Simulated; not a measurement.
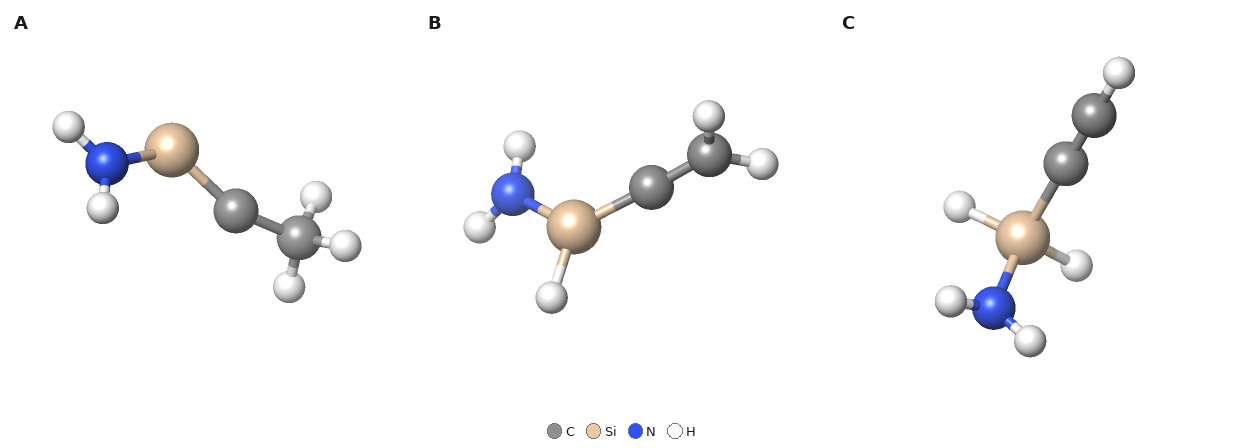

3 stationary structures of one formula. Geometries: PBE0-D4/def2-TZVP. Electronic energies: RHF-CCSD(T) (frozen core)/def2-TZVPP, without zero-point energy. No frequency run is at hand to confirm each as a minimum. Each is one conformer, not always the lowest.

Which is lowest in energy, and by how much?

C is lowest; B lies 104.2 kJ/mol above it, A lies 215.8 kJ/mol above it.

Time and hardware: 3 timed runs behind this (CCSD(T)/def2-TZVPP) needed 67 to 76 s of wall time each, on 2 threads of Arm Neoverse V1 or Arm Neoverse V2. Shared hosts; development build.
